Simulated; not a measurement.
# Si on the C site in C: how the atoms around it move

Si on the C site in C, a crystal with space group Fd3̄m: neutral, in a supercell of 64 atoms. The atoms were relaxed with r²SCAN.

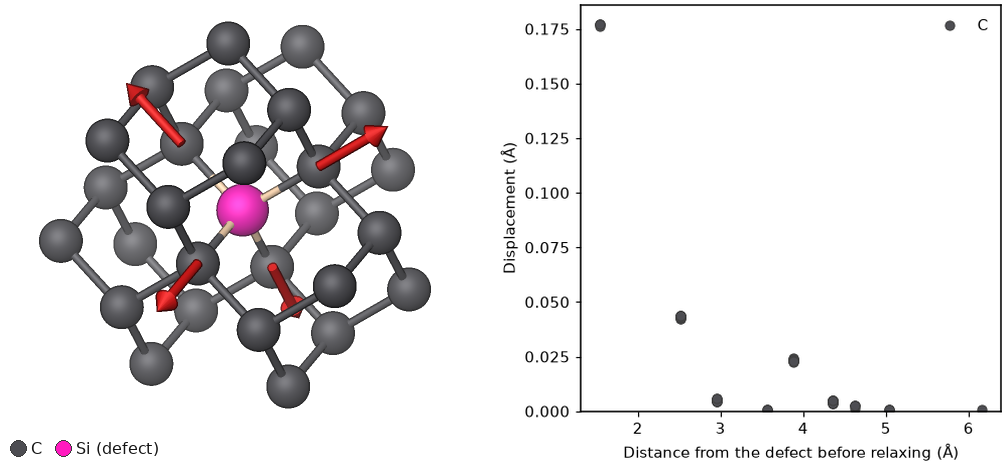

Left: the surroundings of the defect before relaxing, with arrows 8 times as long as the displacements. Right: how far each other atom moves.

The nearest neighbours of the Si atom are four C. Their distance from it grows from 1.54 to 1.72 Å on average. The largest displacement of another atom is 0.18 Å; beyond 3.6 Å, half the shortest distance between a defect and its periodic image, no atom moves by more than 0.03 Å.

The run (relaxation of atoms, r2SCAN, SiC63, 64 atoms, k-mesh 1×1×1, cutoff 500 eV) took 26 s on 4 threads of Arm Neoverse V1, shared host.
